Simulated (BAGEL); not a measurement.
# CH8AlN (Al(NH2Me)H3) at HF/STO-3G (density fitting with qzvpp-jkfit)

What is the energy change on altering one bond length of CH8AlN (Al(NH2Me)H3) at HF/STO-3G (density fitting with qzvpp-jkfit)? 

Program for the calculation: BAGEL 1.2.2.

## Step 1: The molecule

The species is CH8AlN (11 atoms), typed as a singlet with charge 0. SMILES: `[H][Al]([H])([H])<-[NH2]C`. Geometry: a GFN2-xTB relaxation, a rough one for these elements and not checked as a minimum.

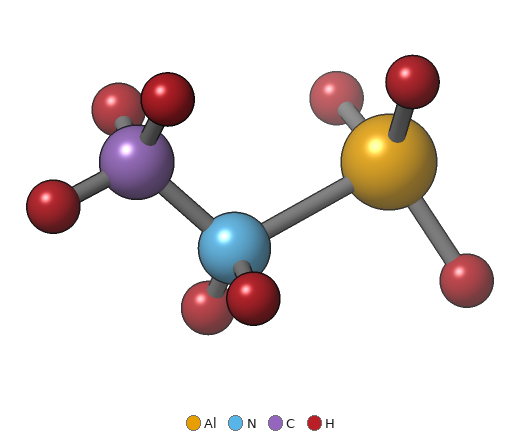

Viewed from a chosen angle; aluminium amber, nitrogen blue, carbon purple, hydrogen red.

## Step 2: The energy at HF/STO-3G (density fitting with qzvpp-jkfit)

Contents of input.json:

```json
{ "bagel" : [

{
  "title" : "molecule",
  "basis" : "sto-3g",
  "df_basis" : "qzvpp-jkfit",
  "angstrom" : true,
  "geometry" : [
    { "atom" : "Al", "xyz" : [      -0.228910,      -0.372980,      -1.548970 ] },
    { "atom" : "N", "xyz" : [      -0.260040,      -0.444740,       0.494120 ] },
    { "atom" : "C", "xyz" : [       0.423760,       0.704220,       1.085500 ] },
    { "atom" : "H", "xyz" : [       0.174980,      -1.312080,       0.805550 ] },
    { "atom" : "H", "xyz" : [      -1.229600,      -0.476370,       0.806520 ] },
    { "atom" : "H", "xyz" : [       0.415960,       0.684390,       2.178010 ] },
    { "atom" : "H", "xyz" : [       1.452320,       0.716430,       0.729140 ] },
    { "atom" : "H", "xyz" : [      -0.060530,       1.613900,       0.734530 ] },
    { "atom" : "H", "xyz" : [       1.327020,      -0.388720,      -1.766180 ] },
    { "atom" : "H", "xyz" : [      -0.989030,       0.987290,      -1.747500 ] },
    { "atom" : "H", "xyz" : [      -1.025930,      -1.711340,      -1.770740 ] }
  ]
},

{ "title" : "hf" },

{ "title" : "print", "file" : "orbitals.molden", "orbitals" : true }

]}
```

Command:

```console
BAGEL_NUM_THREADS=1 BAGEL input.json > input.out
```

What it wrote:

```text
* using 1 threads per process

  ===============================================================
  ===============================================================

  *** Geometry ***

  { "atom" : "Al", "xyz" : [     -0.432577,     -0.704830,     -2.927129 ] },
  { "atom" : "N", "xyz" : [     -0.491404,     -0.840437,      0.933751 ] },
  { "atom" : "C", "xyz" : [      0.800790,      1.330783,      2.051298 ] },
  { "atom" : "H", "xyz" : [      0.330664,     -2.479472,      1.522269 ] },
  { "atom" : "H", "xyz" : [     -2.323607,     -0.900209,      1.524102 ] },
  { "atom" : "H", "xyz" : [      0.786050,      1.293310,      4.115842 ] },
  { "atom" : "H", "xyz" : [      2.744487,      1.353856,      1.377875 ] },
  { "atom" : "H", "xyz" : [     -0.114385,      3.049829,      1.388061 ] },
  { "atom" : "H", "xyz" : [      2.507704,     -0.734574,     -3.337596 ] },
  { "atom" : "H", "xyz" : [     -1.868996,      1.865708,     -3.302296 ] },
  { "atom" : "H", "xyz" : [     -1.938727,     -3.233964,     -3.346214 ] },

  Number of auxiliary basis functions:      424

  Since a DF basis is specified, we compute 2- and 3-index integrals:
    o Being stored without compression. Storage requirement is 0.002 GB

  Number of basis functions:       27
  Number of electrons      :       34

    * METHOD: MOLECULE                             0.12

  *** RHF ***

  === Nuclear Repulsion ===
   114.2742620534

      * DIIS with orbital gradients will be used.

  === RHF iteration (sto-3g) ===
      0       -334.77372640          0.01033783           0.01
      1       -334.80894150          0.00251289           0.01
      2       -334.81109060          0.00057266           0.01
      3       -334.81121272          0.00007647           0.01
      4       -334.81121476          0.00002023           0.01
      5       -334.81121493          0.00000396           0.01
      6       -334.81121493          0.00000062           0.01
      7       -334.81121493          0.00000011           0.01
      8       -334.81121493          0.00000002           0.01
      9       -334.81121493          0.00000000           0.01
    * SCF iteration converged.

    * Permanent dipole moment:
           (   -0.013928,    -0.007812,    -1.967256) a.u.

    * METHOD: HF                                   0.19

    * METHOD: PRINT                                0.00

  ===============================================================
```

It took 0.46 s on 1 thread of Arm Neoverse V2, shared host; peak memory 0.081 GiB.

## Step 3: The distorted shape

Contents of calc.json:

```json
{ "bagel": [

{
  "title": "molecule",
  "basis": "sto-3g",
  "df_basis": "qzvpp-jkfit",
  "angstrom": true,
  "geometry": [
    { "atom": "Al", "xyz": [    0.934560,   -0.335024,   -1.923849 ] },
    { "atom": "N", "xyz": [    0.903430,   -0.406784,    0.119241 ] },
    { "atom": "C", "xyz": [    1.587230,    0.742176,    0.710621 ] },
    { "atom": "H", "xyz": [    1.338450,   -1.274124,    0.430671 ] },
    { "atom": "H", "xyz": [   -1.229600,   -0.476370,    0.806520 ] },
    { "atom": "H", "xyz": [    1.579430,    0.722346,    1.803131 ] },
    { "atom": "H", "xyz": [    2.615790,    0.754386,    0.354261 ] },
    { "atom": "H", "xyz": [    1.102940,    1.651856,    0.359651 ] },
    { "atom": "H", "xyz": [    2.490490,   -0.350764,   -2.141059 ] },
    { "atom": "H", "xyz": [    0.174440,    1.025246,   -2.122379 ] },
    { "atom": "H", "xyz": [    0.137540,   -1.673384,   -2.145619 ] }
  ]
},
{
  "title": "hf"
},
{
  "title": "print",
  "file": "orbitals.molden",
  "orbitals": true
}

]}
```

Command:

```console
BAGEL_NUM_THREADS=1 BAGEL calc.json > calc.out
```

What it wrote:

```text
* using 1 threads per process

  ===============================================================
  ===============================================================

  *** Geometry ***

  { "atom" : "Al", "xyz" : [      1.766062,     -0.633104,     -3.635548 ] },
  { "atom" : "N", "xyz" : [      1.707235,     -0.768710,      0.225333 ] },
  { "atom" : "C", "xyz" : [      2.999430,      1.402509,      1.342879 ] },
  { "atom" : "H", "xyz" : [      2.529304,     -2.407745,      0.813850 ] },
  { "atom" : "H", "xyz" : [     -2.323607,     -0.900209,      1.524102 ] },
  { "atom" : "H", "xyz" : [      2.984690,      1.365036,      3.407424 ] },
  { "atom" : "H", "xyz" : [      4.943127,      1.425583,      0.669456 ] },
  { "atom" : "H", "xyz" : [      2.084255,      3.121555,      0.679642 ] },
  { "atom" : "H", "xyz" : [      4.706344,     -0.662848,     -4.046015 ] },
  { "atom" : "H", "xyz" : [      0.329644,      1.937434,     -4.010715 ] },
  { "atom" : "H", "xyz" : [      0.259913,     -3.162237,     -4.054632 ] },

  Number of auxiliary basis functions:      424

  Since a DF basis is specified, we compute 2- and 3-index integrals:
    o Being stored without compression. Storage requirement is 0.002 GB

  Number of basis functions:       27
  Number of electrons      :       34

    * METHOD: MOLECULE                             0.12

  *** RHF ***

  === Nuclear Repulsion ===
   110.6805041091

      * DIIS with orbital gradients will be used.

  === RHF iteration (sto-3g) ===
      0       -334.45639933          0.01072351           0.01
      1       -334.49129471          0.00290973           0.01
      2       -334.49374481          0.00151725           0.01
      3       -334.49424267          0.00075385           0.01
      4       -334.49440383          0.00023490           0.01
      5       -334.49445486          0.00009749           0.01
      6       -334.49446501          0.00002862           0.01
      7       -334.49446565          0.00000466           0.01
      8       -334.49446566          0.00000116           0.01
      9       -334.49446566          0.00000066           0.01
     10       -334.49446566          0.00000028           0.01
     11       -334.49446566          0.00000007           0.01
     12       -334.49446566          0.00000004           0.01
     13       -334.49446566          0.00000002           0.01
     14       -334.49446566          0.00000001           0.01
    * SCF iteration converged.

    * Permanent dipole moment:
           (    0.155696,    -0.021807,    -2.026797) a.u.

    * METHOD: HF                                   0.27

    * METHOD: PRINT                                0.00

  ===============================================================
```

It took 0.54 s on 1 thread of Arm Neoverse V2, shared host; peak memory 0.081 GiB.

## Step 4: Summary of results

At HF/STO-3G (density fitting with qzvpp-jkfit):

```
                                                         quantity          value
                                        first shape: total energy  -334.81121 Eh
                                       first shape: dipole moment         5.00 D
                                         first shape: HOMO energy       -7.78 eV
                                         first shape: LUMO energy       13.85 eV
                                       first shape: HOMO–LUMO gap       21.63 eV
                                    distorted shape: total energy  -334.49447 Eh
                                   distorted shape: dipole moment         5.17 D
                                     distorted shape: HOMO energy       -7.56 eV
                                     distorted shape: LUMO energy        0.80 eV
                                   distorted shape: HOMO–LUMO gap        8.36 eV
energy change with the N2–H5 bond stretched from 1.019 to 2.242 Å       8.619 eV
```

One bond (distorted shape) is far stretched, which a spin-restricted single reference describes badly; a broken-symmetry solution may lie lower. With the N2–H5 bond stretched from 1.019 to 2.242 Å the energy rises by 8.62 eV (832 kJ/mol). The first shape isn't relaxed at this level, so the change isn't measured from a minimum. A restricted reference can't describe the breaking bond well at this length.
